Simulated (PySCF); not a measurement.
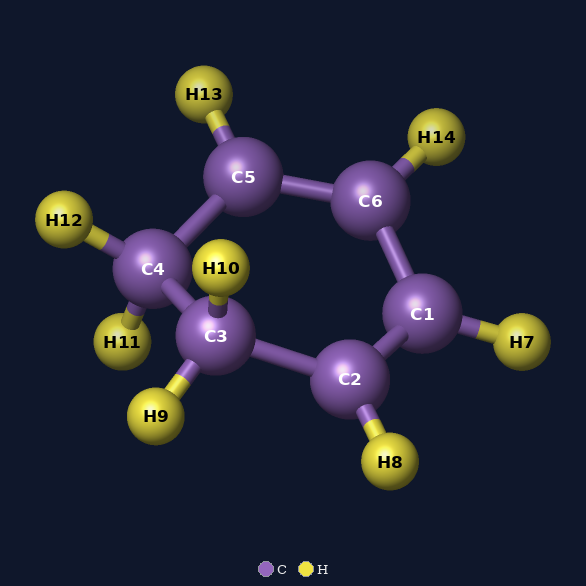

Atoms carry their numbers in the input. The computed structure is the end point of a PBE0-D3(BJ)/def2-SVP optimisation. No frequency run is at hand to confirm it as a minimum.

Give these bond angles: C2–C3–C4, C4–C3–H10, C4–C3–H9, C2–C3–H10, C2–C3–H9, C1–C2–C3, C3–C2–H8, C1–C2–H8, C2–C1–C6, C6–C1–H7, C2–C1–H7.

```json
{"angle": "C2–C3–C4", "degrees": "111.9"}
{"angle": "C4–C3–H10", "degrees": "109.7"}
{"angle": "C4–C3–H9", "degrees": "110.3"}
{"angle": "C2–C3–H10", "degrees": "108.0"}
{"angle": "C2–C3–H9", "degrees": "111.0"}
{"angle": "C1–C2–C3", "degrees": "120.2"}
{"angle": "C3–C2–H8", "degrees": "119.1"}
{"angle": "C1–C2–H8", "degrees": "120.6"}
{"angle": "C2–C1–C6", "degrees": "120.5"}
{"angle": "C6–C1–H7", "degrees": "118.9"}
{"angle": "C2–C1–H7", "degrees": "120.6"}
```

Run time: the PBE0-D3(BJ)/def2-SVP geometry optimisation behind this (14 atoms in its input) needed 85 s of wall time on one thread of Arm Neoverse V1, with a peak memory of 0.49 GiB. The host was shared with other jobs.
